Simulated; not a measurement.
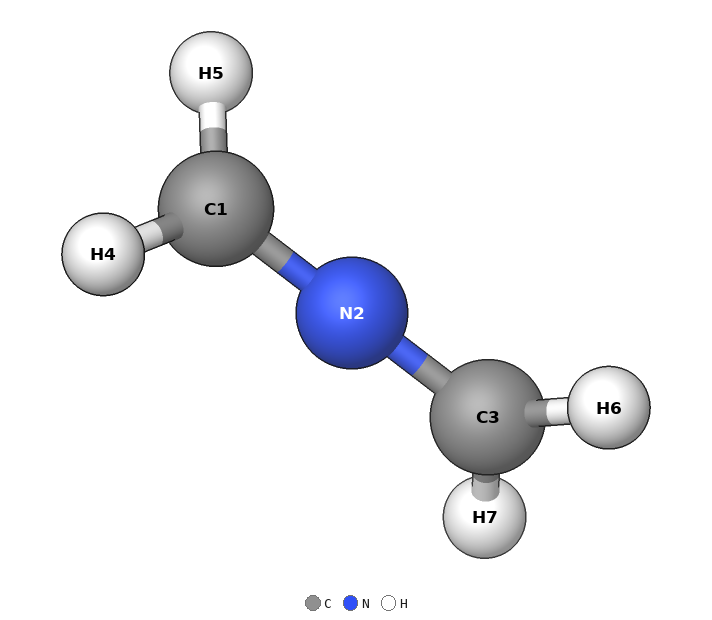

Numbered structure. The species has charge +1 and is a spin singlet. The computed structure is the end point of a PBE0-D4/def2-TZVP optimisation. No frequency run is at hand to confirm it as a minimum.

What are the angles C1–N2–C3, N2–C1–H4, H4–C1–H5?

```tsv
angle	degrees
C1–N2–C3	180.0
N2–C1–H4	119.5
H4–C1–H5	121.0
```

Cost: the PBE0-D4/def2-TZVP relaxation behind this (7 atoms in its input) needed 7.5 s of wall time on 2 threads of Intel Xeon Platinum 8488C. The host was shared with other jobs. The program was a development build.
